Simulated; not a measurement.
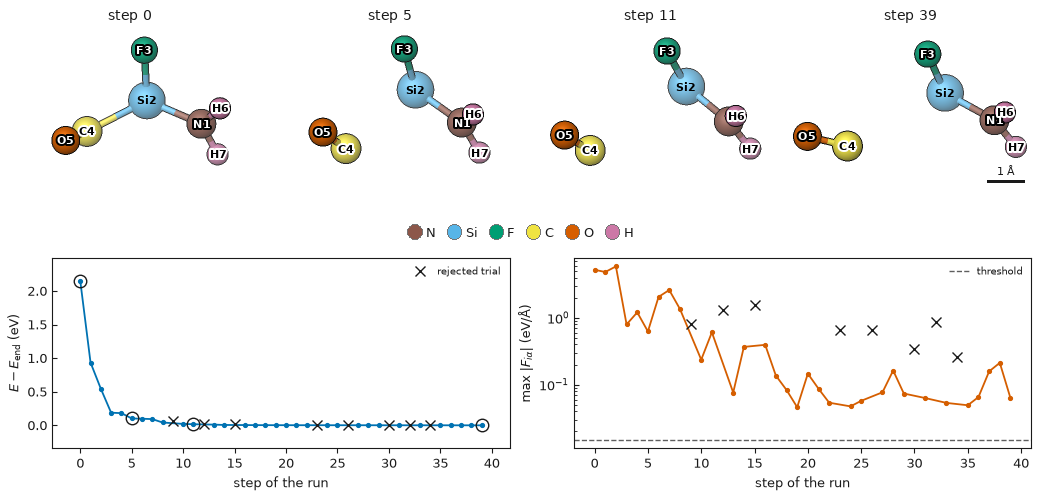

Frames of a relaxation of CH2FNOSi, marked on the history of the run. Style: ball-and-stick. Shown face on.

The run was meant to prepare an end point of a later path (torsion) calculation, from a guessed geometry; whether the relaxed structure still is that end point isn't judged here.

Theory: RKS PBE/def2-SVPD. (no spin polarisation; force threshold 0.015 eV/Å; at most 40 steps)

### What happens along the run?

The relaxation stopped without meeting its thresholds, so the last structure isn't shown to be converged. It used up its limit of 40 steps. O5 moves most after the best rigid fit: 1.05 Å. Largest moves by element: O 1.05 Å, C 0.92 Å, Si 0.65 Å, H 0.56 Å, N 0.38 Å, F 0.14 Å. Among the contacts that change: Si2–C4 1.870 → 3.329 Å, Si2–F3 1.622 → 1.690 Å, N1–Si2 1.698 → 1.736 Å, C4–O5 1.169 → 1.142 Å. Bonds break: Si2–C4 (1.87 → 3.33 Å). Bond angles that change, for instance: Si2–N1–H6 122.0° → 124.9°, N1–Si2–F3 99.8° → 97.4°, Si2–N1–H7 124.7° → 122.4°. After 31 accepted moves (39 points after the start) the energy has fallen by 2.151 eV. The largest force component goes from 5.2 to 0.063 eV/Å. The line search rejected the trial steps at points 9, 12, 15, 23, 26, 30, 32, 34 of the run, counted from 0. Cost: 29 s on 2 threads of AMD EPYC 9R45 96-Core Processor (Zen 5), with other jobs on the host, peak memory 0.2 GiB. From step 0 to 5: C4 moves most (0.50 Å), energy −2.048 eV. From step 5 to 11: O5 moves most (0.51 Å), energy −0.086 eV. From step 11 to 39: O5 moves most (0.53 Å), energy −0.017 eV.

```
step  E − E(0), eV  largest force component, eV/Å      note
   0        0.0000                         5.2370          
   1       -1.2167                         4.8526          
   2       -1.6063                         5.8820          
   3       -1.9628                         0.7967          
   4       -1.9691                         1.2098          
   5       -2.0481                         0.6263          
   6       -2.0524                         2.0592          
   7       -2.0579                         2.6092          
   8       -2.1084                         1.3624          
   9       -2.0851                         0.8088  rejected
  10       -2.1295                         0.2370          
  12       -2.1338                         1.3256  rejected
  13       -2.1400                         0.0764          
  15       -2.1350                         1.5580  rejected
  16       -2.1467                         0.3949          
  18       -2.1479                         0.0834          
  19       -2.1484                         0.0461          
  21       -2.1487                         0.0872          
  22       -2.1489                         0.0538          
  24       -2.1489                         0.0474          
  25       -2.1491                         0.0574          
  27       -2.1492                         0.0771          
  28       -2.1493                         0.1631          
  30       -2.1492                         0.3457  rejected
  31       -2.1498                         0.0632          
  33       -2.1498                         0.0534          
  34       -2.1498                         0.2617  rejected
  36       -2.1501                         0.0654          
  37       -2.1503                         0.1582          
  39       -2.1509                         0.0632
```
